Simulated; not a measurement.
Wannier-function calculation, with input and output: GaCuSe₂

GaCuSe₂ (R3m, 4 atoms in the cell), computed with maximally localised Wannier functions of PBE bands, plane waves, PAW, no spin polarisation.

The structure was built on a prototype by a generator; it need not be a known phase. The geometry comes from this level: r2SCAN. It belongs to a series of runs on one base structure; here: anion s p.

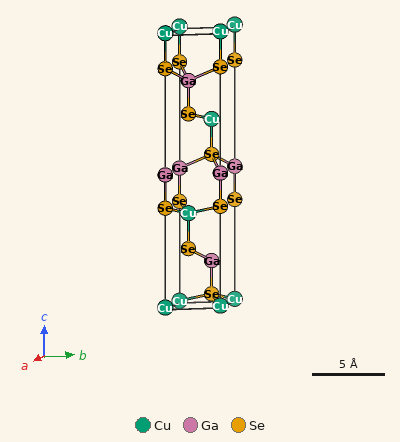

Fig. 1: The structure (ball-and-stick view of the cell 3 times as large as that of the calculation, set on its symmetry axes, seen slightly off an axis). An atom can appear more than once, as a periodic image.

**Input file**
```yaml
crystal:
  lattice:
    - [1.9929229826, 1.1506146205, 6.413761031]
    - [-1.9929229826, 1.1506146205, 6.413761031]
    - [0.0, -2.3012292409, 6.413761031]
  atoms:
    - { symbol: Cu, position: [1.0083448973, 0.0083448973, 0.0083448973] }
    - { symbol: Ga, position: [0.4918657309, 0.4918657309, 0.4918657309] }
    - { symbol: Se, position: [0.370566354, 0.370566354, 0.370566354] }
    - { symbol: Se, position: [0.8792230178, 0.8792230178, 0.8792230178] }
kpoints:
  mp_grid: { grid: [6, 6, 6] }
  band_path:
    path:
      - [[0.0, 0.0, 0.0], [-0.5, -0.5, -0.5], [-0.5, -0.1881223804968, -0.8118776195032]]
      - [[-0.1881223804968, 0.1881223804968, -0.5], [5.616544975173e-17, -1.205320325518e-16, -0.5], [0.0, 0.0, 0.0], [1.534078967476e-17, 0.3440611902484, -0.3440611902484]]
      - [[-0.3440611902484, -1.703850721822e-16, -0.6559388097516], [-0.5, -2.902708633937e-17, -0.5], [0.0, 0.0, 0.0]]
    npoints: 10
hamiltonian:
  xc: pbe
scf:
  occupations: { method: fermi_dirac, width: 0.02 }
  n_extra_bands: 6
output:
  forces: false
  stress: false
  eigenvalues: true
  wannier:
    kmesh: [8, 8, 8]
    projections: [{ species: Se, l: s, shell: 4 }, { species: Se, l: p, shell: 4 }]
    minimise: true
    write_hr: true
    conv_tol: 1.0e-08
    max_iter: 3000
  write_density: true
  write_potential: true
  elf: true
  volumetric_format: npy
```

**File wannier.win**
```
! dft wannier90 interface
! projections by site (counted from 0) and shell: 2 4S, 3 4S, 2 4P, 3 4P
! states of the run's bands (counted from 1): 20-22, combinations of 23-33
! their least projectability: 0.6294
num_bands = 8
num_wann  = 8
num_iter  = 2000
conv_tol = 1e-8
conv_window = 5
guiding_centres = true
write_hr = true

begin unit_cell_cart
Ang
        1.992922982589924        1.150614620489151         6.41376103099701
       -1.992922982589924        1.150614620489151         6.41376103099701
                      0.0      -2.3012292409283015         6.41376103100598
end unit_cell_cart

begin atoms_frac
Cu              1.0083448973             0.0083448973             0.0083448973
Ga              0.4918657309             0.4918657309             0.4918657309
Se               0.370566354              0.370566354              0.370566354
Se              0.8792230178             0.8792230178             0.8792230178
end atoms_frac

mp_grid = 8 8 8
```

Launch command:
```bash
dft run input.yaml --threads 4 --pin off --max-ram 3686MiB --backend cpu --events-out ev --progress --plain --runs-dir out
```

**Log**
```
basis.fft_grid_basis auto: the FFT boxes are laid along the combinations [[1, -1, 0], [0, 1, 0], [0, -1, 1]] of the cell's own vectors, 3.986, 6.814 and 3.986 Å long. The dense box has 27×48×27 points. Along the cell's own vectors, as sized, it would have 48×48×48, 3.16 times as many. Of the 6 symmetry operations that the crystal satisfies within crystal.symmetry.tolerance (time reversal apart; of a slab, those that keep its plane) the dense box along the cell's own vectors carries 6, and the one as laid loses 4 of those. basis.fft_grid_basis: typed keeps the cell's own vectors: state it where this run's energies or levels are differenced outside the engine with another run's, or held beside a run that keeps those vectors. Those combinations have planes normal to reciprocal vector 3, as the cell's own vectors have. Each planar average written beside output.write_density, output.write_potential has a row for each plane of the box: 27. The volumetric files lie along those combinations, not along the cell's own vectors: a cube or XSF file states them, and fields.json those of NumPy files.
scf.n_extra_bands = 6 over 32 filled bands (N_el = 64.0): the run solves 38 bands
Engine: dft, aarch64-unknown-linux-gnu
Pseudopotentials: kind: paw
Pseudopotential: Cu, paw, valence charge 19, recommended cutoff 420 eV (normal), Cu.paw
Pseudopotential: Ga, paw, valence charge 13, recommended cutoff 420 eV (normal), Ga.paw
Pseudopotential: Se, paw, valence charge 16, recommended cutoff 420 eV (normal), Se.paw
Functional definition: PBE
  parameter kappa = 0.804
  parameter beta = 0.06672455060314922
  exchange = pbe_x(kappa = kappa, mu = beta*pi^2/3)
  correlation = pbe_c(beta = beta)
Crystal: 4 atoms, lattice volume = 88.244 Å³
Basis set: ecut = 420 eV, 1749 PW (Γ), FFT grids on a1−a2, a2, −a2+a3
Bands: 38, of which v1, the nominal top of the filled ones, is band 32 counted from 1 (31 counted from 0)
Symmetry: 6 space group operations
Space group: R3m (ITA 160), of the structure as read, at distance tolerance 4.5e-5 Å
k-points: 32 of 216 (time reversal used)
Non-local potential: Cu, projectors of the file, l = 0: 3, l = 1: 2, l = 2: 3, l = 3: 1
Non-local potential: Ga, projectors of the file, l = 0: 2, l = 1: 2, l = 2: 3, l = 3: 1
Non-local potential: Se, projectors of the file, l = 0: 2, l = 1: 2, l = 2: 3, l = 3: 1
PAW form: soft (Blöchl's): semilocal exchange-correlation on the pseudo side does not see the compensation charge
PAW one-centre angular grid: Cu, 590 points (default); XC on 64 Gauss nodes
PAW one-centre angular grid: Ga, 590 points (default); XC on 64 Gauss nodes
PAW one-centre angular grid: Se, 590 points (default); XC on 64 Gauss nodes
Initial density: superposition of atomic densities (neutral atoms: chi_scale 0, normalization atom), corrected by the library's trained network
Initial wavefunctions: pseudopotential atomic-orbital guess
Functional: x = pbe(κ = 0.804, μ = 0.2195149727645171), c = pbe(β = 0.06672455060314922)
SCF iter   1: F=—  HF=-21347.998943 eV  |F-HF|=—  |Δ(HF+E_count)|=         —  Δρ=4.82e-3  dr2=3.56e-2  ethr=1.77e-3  ⟨swp⟩=6.1  Hψ=4438  notcnv=0
preconditioner: auto → LDOS  [insulator: Δε(μ)=0.075 eV  Ē_g=11.906 eV  σ=0.020 eV  W_gap=0.68  n_scr=28 (ndim 8)  ℏωp=23.7 eV  f_vac=0.123  D(μ)=0.63/eV (n_scr^D=2)  ε∞_Penn≈5.0  β→1.0]
SCF iter   2: F=—  HF=-21347.998263 eV  |F-HF|=—  |Δ(HF+E_count)|=   6.80e-4  Δρ=5.15e-3  dr2=2.79e-2  ethr=5.57e-5  ⟨swp⟩=3.0  Hψ=2021  notcnv=0  defer=41
SCF iter   3: F=—  HF=-21347.994074 eV  |F-HF|=—  |Δ(HF+E_count)|=   4.19e-3  Δρ=1.31e-3  dr2=9.68e-4  ethr=4.36e-5  ⟨swp⟩=2.0  Hψ=1592  notcnv=0  defer=41
SCF iter   4: F=—  HF=-21347.993888 eV  |F-HF|=—  |Δ(HF+E_count)|=   1.86e-4  Δρ=1.84e-4  dr2=3.23e-5  ethr=1.51e-6  ⟨swp⟩=2.0  Hψ=1478  notcnv=0  defer=41
SCF iter   5: F=—  HF=-21347.993885 eV  |F-HF|=—  |Δ(HF+E_count)|=   3.48e-6  Δρ=1.14e-4  dr2=9.66e-6  ethr=5.04e-8  ⟨swp⟩=2.0  Hψ=2084  notcnv=0  defer=41
SCF iter   6: F=—  HF=-21347.993884 eV  |F-HF|=—  |Δ(HF+E_count)|=   3.77e-7  Δρ=4.58e-5  dr2=1.49e-6  ethr=1.51e-8  ⟨swp⟩=2.0  Hψ=1504  notcnv=0  defer=41
SCF iter   7: F=—  HF=-21347.993884 eV  |F-HF|=—  |Δ(HF+E_count)|=   1.10e-7  Δρ=1.27e-5  dr2=1.07e-7  ethr=2.33e-9  ⟨swp⟩=2.0  Hψ=1466  notcnv=0  defer=41
SCF iter   8: F=-21347.993884 eV  HF=-21347.993884 eV  |F-HF|=1.63e-9  |Δ(HF+E_count)|=   5.90e-9  Δρ=2.23e-6  dr2=3.56e-9  ethr=1.56e-10  ⟨swp⟩=6.6  Hψ=3211  notcnv=0
SCF 1 converged in 8 iterations: F = -21347.993884 eV  dr2 = 3.56e-9
  greatest PAW one-centre occupation: 1.000 electrons in one spin orbital (limit 2), on the Cu atom at site 0 (counted from 0), in its partial waves of l = 0
NSCF: frozen V_eff on 73 k-points
NSCF: frozen V_eff on 67 k-points
WARN: eigensolver did not converge (k=61): 1 band(s) unlocked after 20 sweeps at ethr=1.99e-12 eV (storage-precision floor; scheduled 1.00e-12 eV) (lowest unlocked band 37, counted from 0; max residual 4.42e-6 eV among the unlocked bands, 4.42e-6 eV over every band; other slots of this pass that fall short are told together in one closing line; warning suppressed until the next SCF loop or pass starts)
the Wannier pass solved 67 of the 512 points of its mesh, and has the states at the others by symmetry: states obtained by the crystal's operations at points that were solved too leave a residual of 2.99e-13 eV (read by the count's bands and the next), within 5.56e-6 eV
NSCF: frozen V_eff on 67 k-points
the Wannier pass solved 67 of the 512 points of its mesh, and has the states at the others by symmetry: states obtained by the crystal's operations at points that were solved too leave a residual of 3.11e-13 eV (read by the count's bands and the next), within 5.56e-6 eV
SCF converged after 8 iterations
Free energy (F): -21347.993884 eV
Harris-Foulkes:  -21347.993884 eV  (|F-HF|=1.63e-9)
Internal energy: -21347.992769 eV  (E = F + TS)
E sigma→0 (E₀):  -21347.993326 eV
Entropy (-TS):   -0.001116 eV (-0.279 meV/atom)
Fermi energy:    9.161037 eV
--- Per-component energies (eV) ---
  E_band       = -1319.243862
  E_kinetic    = 652.810437
  E_local      = -12614.140023  (includes V_loc(G=0)·N_el)
  E_nonlocal   = -368.405719
  E_hartree    = 5908.447924
  E_xc         = -365.932155
  E_vxc        = -368.425845  (∫ρ·V_xc dr)
  E_paw        = -7481.414653  (= ΣΔE_a)
  E_vpaw       = -437.973813  (= ΣTr[D̂ρ^β])
  E_aug_tail   = -0.001025  (compensation charges beyond the density's cutoff)
  E_ewald      = -7079.357554
  E_smearing   = -0.001116  (= −TS)
  E_closure    = 0.000000  (closes the sum)
  Σ components = -21347.993884   (vs F -21347.993884, Δ=0.00e0)
--- Band table (eV; the first three rows and the last of 32) ---
  k-point 0: bands = ["-103.0280", "-60.4619", "-60.4043", "-60.4043", "-39.7905", "-39.7905", "-39.7371", "-39.7371", "-39.7219", "-38.9921", "-38.9543", "-38.9543", "-38.8659", "-38.8659", "-6.9827", "-6.8722", "-6.8722", "-6.8017", "-6.8017", "-5.9874", "-4.5307", "1.7793", "5.0730", "5.0730", "5.5253", "6.0467", "6.0467", "6.8848", "6.8848", "7.9787", "8.4580", "9.2939", "9.2939", "10.9764", "12.2390", "12.2390", "13.4100", "14.9116"]
  k-point 1: bands = ["-103.0279", "-60.4619", "-60.4044", "-60.4043", "-39.7905", "-39.7905", "-39.7371", "-39.7371", "-39.7219", "-38.9921", "-38.9543", "-38.9543", "-38.8660", "-38.8659", "-6.9842", "-6.9113", "-6.8654", "-6.8088", "-6.8020", "-5.7447", "-4.4500", "1.9131", "4.6235", "4.8096", "5.1261", "5.4884", "5.7907", "6.7735", "6.8595", "8.0372", "8.1724", "8.8399", "9.5114", "11.7967", "12.3472", "12.8834", "13.7108", "14.5061"]
  k-point 2: bands = ["-103.0279", "-60.4619", "-60.4044", "-60.4043", "-39.7905", "-39.7903", "-39.7371", "-39.7371", "-39.7218", "-38.9920", "-38.9544", "-38.9543", "-38.8660", "-38.8658", "-7.0155", "-6.9359", "-6.8526", "-6.8161", "-6.8016", "-5.1904", "-4.3262", "1.8146", "3.6984", "4.1107", "5.1180", "5.1741", "5.5044", "6.7864", "6.8366", "7.1334", "7.4763", "8.0863", "10.1173", "11.9769", "12.9279", "13.8997", "14.2176", "14.9595"]
  k-point 31: bands = ["-103.0280", "-60.4619", "-60.4043", "-60.4043", "-39.7905", "-39.7905", "-39.7371", "-39.7371", "-39.7219", "-38.9921", "-38.9543", "-38.9543", "-38.8659", "-38.8659", "-6.9920", "-6.8722", "-6.8722", "-6.8016", "-6.8016", "-5.7832", "-4.8584", "2.7019", "4.5360", "5.0653", "5.0653", "6.0663", "6.0663", "6.9020", "6.9020", "7.1533", "9.1023", "9.1150", "9.1150", "11.7579", "12.5937", "12.5937", "13.4913", "15.0737"]
Wannier search: line search 1 of at most 3000: gauge-dependent spread (as the search counts it) 4.4970210 Å², largest recent change 9.7e-1 Å² and fall left 3.5e-2 Å² against conv_tol 1.0e-8 Å², 0 stops escaped
```

**File rho_z.tsv**
```
# z_ang	rho[e/angstrom^3]
# format = dft-planar-average/11
# lattice	1.992922983	1.150614620	6.413761031
# lattice	-1.992922983	1.150614620	6.413761031
# lattice	0.000000000	-2.301229241	6.413761031
# sites	4
# site	29	1.992922983	1.150614620	6.574327562
# site	31	0.000000000	0.000000000	9.464127772
# site	34	0.000000000	0.000000000	7.130172122
# site	34	0.000000000	0.000000000	16.917378987
0.000000	1.327538e0
0.252374	1.165288e0
0.504748	8.667809e-1
0.757122	5.816208e-1
1.009497	4.001181e-1
1.261871	3.240723e-1
1.514245	3.347500e-1
1.766619	4.301481e-1
2.018993	6.059350e-1
2.271367	8.119390e-1
2.523741	9.627290e-1
2.776116	1.026724e0
3.028490	1.043406e0
3.280864	1.005478e0
3.533238	8.533486e-1
3.785612	6.183807e-1
4.037986	4.143803e-1
4.290361	2.995819e-1
4.542735	2.577886e-1
4.795109	2.666321e-1
5.047483	3.281357e-1
5.299857	4.626301e-1
5.552231	6.736801e-1
5.804605	9.076959e-1
6.056980	1.089528e0
6.309354	1.212768e0
6.561728	1.311026e0
```

**File v_z.tsv**
```
# z_ang	v_es[eV]	v_tot[eV]
# format = dft-planar-average/11
# xc	pbe
# density_cutoff_ev	1680
# datasets	Cu=:simpson_from_first_knot:soft	Ga=:simpson_from_first_knot:soft	Se=:simpson_from_first_knot:soft
# lattice	1.992922983	1.150614620	6.413761031
# lattice	-1.992922983	1.150614620	6.413761031
# lattice	0.000000000	-2.301229241	6.413761031
# sites	4
# site	29	1.992922983	1.150614620	6.574327562
# site	31	0.000000000	0.000000000	9.464127772
# site	34	0.000000000	0.000000000	7.130172122
# site	34	0.000000000	0.000000000	16.917378987
0.000000	4.495154e0	-5.316152e0
0.252374	4.582566e0	-5.155630e0
0.504748	4.897152e0	-4.734886e0
0.757122	5.363850e0	-4.143707e0
1.009497	5.885918e0	-3.489128e0
1.261871	6.358955e0	-2.902252e0
1.514245	6.650050e0	-2.553350e0
1.766619	6.667141e0	-2.549305e0
2.018993	6.443743e0	-2.853691e0
2.271367	6.141799e0	-3.284485e0
2.523741	5.883109e0	-3.666828e0
2.776116	5.699071e0	-3.916881e0
3.028490	5.604238e0	-4.005131e0
3.280864	5.611110e0	-3.933191e0
3.533238	5.737678e0	-3.711857e0
3.785612	6.016442e0	-3.331682e0
4.037986	6.405951e0	-2.832138e0
4.290361	6.754710e0	-2.360069e0
4.542735	6.985162e0	-2.011323e0
4.795109	7.164329e0	-1.761118e0
5.047483	7.303373e0	-1.642770e0
5.299857	7.206099e0	-1.859515e0
5.552231	6.775787e0	-2.476922e0
5.804605	6.143335e0	-3.316704e0
6.056980	5.495271e0	-4.145821e0
6.309354	4.968959e0	-4.800119e0
6.561728	4.630171e0	-5.197421e0
```

**File wannier.spreads.toml**
```
omega_i_ang2 = 19.510529750814158
omega_d_ang2 = 0.023946951422792715
omega_od_ang2 = 1.2923352327284425
omega_total_ang2 = 20.82681193496539
least_projectability = 0.6293856042306153
b_vectors_match_mmn = true
n_iter = 25
converged = true
rejected_fitted_steps = 0

[[wannier]]
r = [-0.00000000012265556647370517, -0.754062186718378, 16.582836811892584]
spread = 2.480291707447293

[[wannier]]
r = [0.6530370097809414, 0.3770310937118274, 16.582836812831875]
spread = 2.480291707555068

[[wannier]]
r = [-0.653037009823858, 0.3770310937025868, 16.58283681325858]
spread = 2.4802917077923894

[[wannier]]
r = [0.00000000015144769786203796, -0.0000000004960562966578629, 17.478287662192667]
spread = 2.5377503674016566

[[wannier]]
r = [-0.0000000009408495592437646, -0.0000000003245421978301261, 8.081565737968159]
spread = 2.585448437731941

[[wannier]]
r = [-0.5409378132535273, 0.3123105943217476, 7.015102404864691]
spread = 2.754246002273476

[[wannier]]
r = [-0.0000000015103008236458264, -0.6246211854311966, 7.01510240503313]
spread = 2.7542460023091024

[[wannier]]
r = [0.540937815711443, 0.3123105915190125, 7.015102405968597]
spread = 2.754246002458764

[[curvature_check]]
after_line_search = 15
omega_tilde_before_ang2 = 2.4507147463646786
krylov_steps = 24
lowest_ritz_value_ang2 = -2.7365873235879006
residual_ang2 = 1.3974848816266441e-16
settled = true
first_negative_step = 3
curvature_along_ang2 = -2.100765851281882
angle_rad = 0.9123014818015872
omega_tilde_after_ang2 = 1.488303219923625
outcome = "escaped"

[[curvature_check]]
after_line_search = 25
omega_tilde_before_ang2 = 1.3162821841512353
krylov_steps = 25
lowest_ritz_value_ang2 = 1.3840440743610734
residual_ang2 = 7.784488308395275e-9
settled = true
outcome = "no-negative-curvature"
```

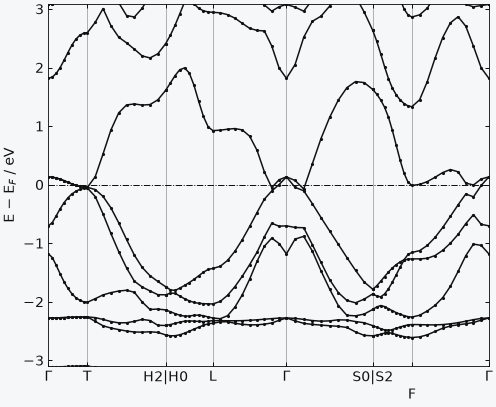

Fig. 2: Band structure along Γ–T–H2|H0–L–Γ–S0|S2–F–Γ, with energies from the Fermi level. Bands cross the Fermi level: a metal at this level of theory.

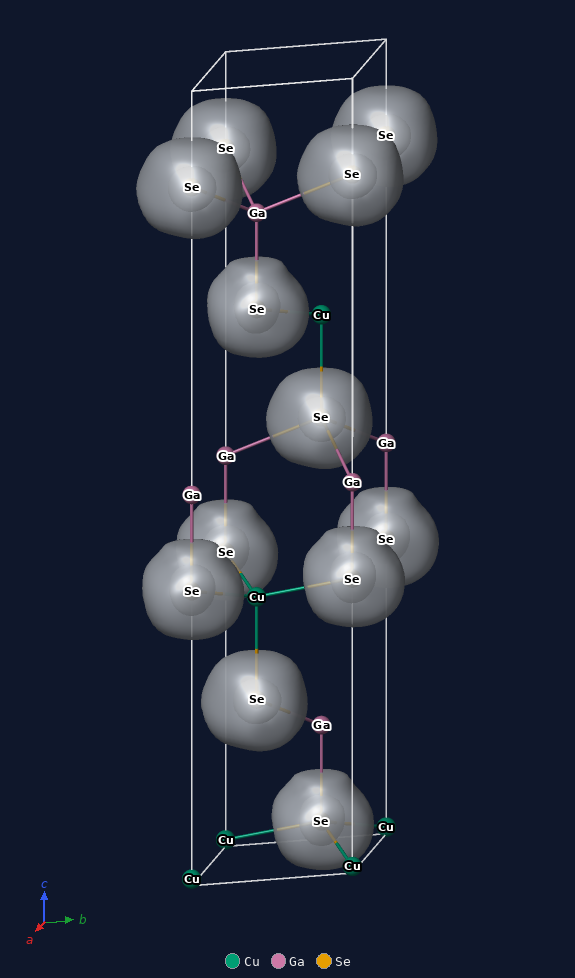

Fig. 3: Isosurface of the electron localisation function at 0.65 (grey), seen slightly off an axis. Only the valence region is drawn (cores and ρ < 0.01 e/Å³ removed). Sticks mark near contacts. The outline is the cell set on symmetry axes. Along the contacts the grid gives the following. Ga–Se (2.33 Å): the ELF is about 0.70 at the midpoint. Cu–Se (2.37 Å): the ELF is about 0.50 at the midpoint. The fields are those of the smooth PAW valence density.

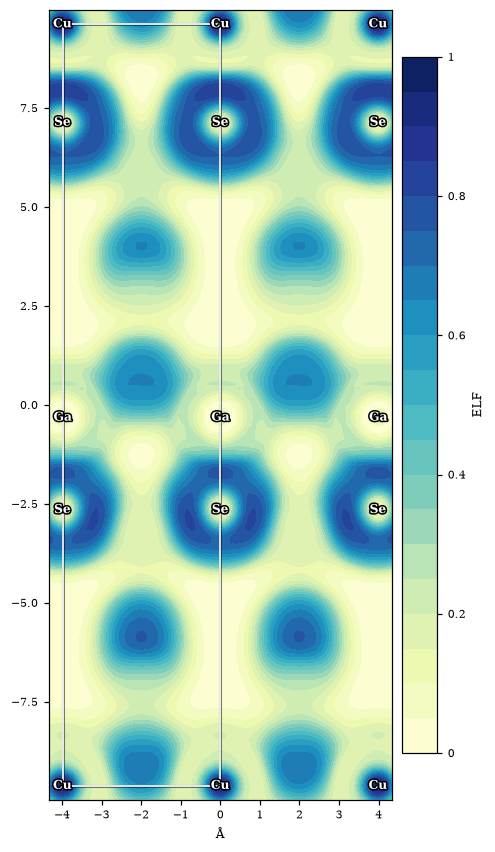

Fig. 4: Electron localisation function on the (100) plane of the conventional cell. Ga–Se (2.33 Å): the ELF is about 0.70 at the midpoint. Cu–Se (2.48 Å): the ELF is about 0.45 at the midpoint. The strong features right at Cu lie inside the PAW spheres (semicore, d or f shells) and say nothing about bonding.

**Key numbers**

- outcome: converged
- space group (tolerance 0.01 Å): R3m (160)
- electrons treated: 64
- free energy: −21347.9939 eV
- total spread of the Wannier functions: 20.827 Å²
- Fermi energy: 9.161 eV
- band gap: none (metallic)
- hardware: 4 threads of Arm Neoverse V1, 24 GiB of memory available, shared host
- wall time: 20 s (CPU time 76 s)
- peak memory: 1.1 GiB

**Notes**

The program warns: the eigensolver left some states unconverged.
